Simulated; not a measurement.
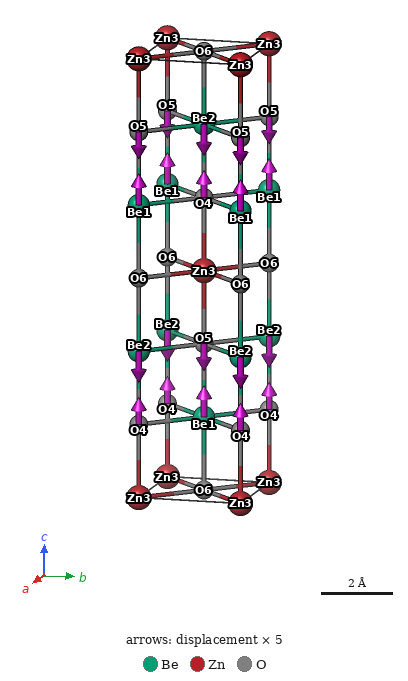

A relaxation of solid Be₂ZnO₃ (a generated structure, set up in I4/mmm) (coarse preliminary run). The starting structure is drawn; purple arrows show the displacements (the part carried along by the change of the cell is left out), 5 times their true length.

A ball-and-stick model of the conventional cell (2 times the calculation's cell), seen slightly off an axis. Lengths and directions refer to the drawn axes.

These are results of DFT PBE, scalar-relativistic, plane waves, PAW, not measurements. (plane-wave cutoff 420 eV; k-point mesh 8 × 8 × 8; occupations gaussian; smearing width 0.1 eV; no spin polarisation; cell and atoms relaxed; force threshold 0.04 eV/Å; at most 70 steps)

Q: What happened in the run?

A: After 8 accepted moves (10 points after the start) the energy has fallen by 250 meV per atom. The largest force component goes from 1.4 to 0.0043 eV/Å. Pressure: −25.80 GPa at the start and 0.02 GPa at the end. At 2 points the geometry stayed and the basis and grid were re-selected for the new cell (energy shift of 3.3 meV per atom at most each time). The largest moves relative to the cell, 0.18 Å, are those of Be1 and Be2. Be2 goes along −c. By element the largest moves are Be 0.18 Å, O 0.16 Å. Zn stays in place. The volume changes by −16.4 %, with a = b 2.984 → 2.811 Å (−5.8 %), c 12.658 → 11.924 Å (−5.8 %). Among the contacts that change: Be1–O5 2.110 → 1.642 Å, Zn3–O6 2.110 → 1.988 Å, Be1–O4 2.110 → 1.988 Å, Be1–O6 2.110 → 2.172 Å. The space group stays I4/mmm (No. 139).

The PBE cell relaxation behind this (6 atoms in its input) took 44 s on one thread of Arm Neoverse V2, with a peak memory of 0.37 GiB. The command was `dft run input.yaml --threads 1 --pin off --max-ram 2560MiB --backend cpu --events-out ev --progress --plain --runs-dir out`. The host was shared, so the time is rough. The program was a development build.
